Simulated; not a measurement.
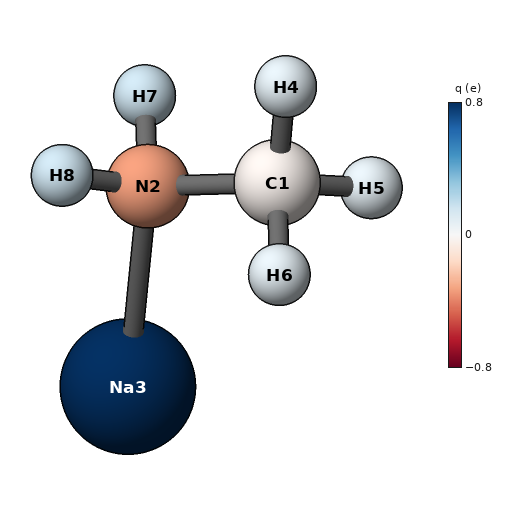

Atoms are coloured by their Mulliken charges. Charge +1, singlet. The computed structure is the end point of a PBE-D4/def2-SVP optimisation. No frequency run is at hand to confirm it as a minimum. Method: RKS PBE-D4/def2-SVP.

> Which atom carries the highest charge (most positive or least negative)?

Na3 (0.80 e).

> And the lowest?

N2 (−0.34 e).

Give the Mulliken charges atom by atom.

| atom | value (e) |
| --- | --- |
| C1 | −0.03 |
| N2 | −0.34 |
| Na3 | 0.80 |
| H4 | 0.09 |
| H5 | 0.08 |
| H6 | 0.08 |
| H7 | 0.17 |
| H8 | 0.17 |

Mulliken values depend strongly on the basis set and can even reverse the polarity of a bond.

Timing: the run behind this (8 atoms in its input) needed 17 s of wall time on 2 threads of AMD EPYC 9R45. The host was shared, and the program was a development build.
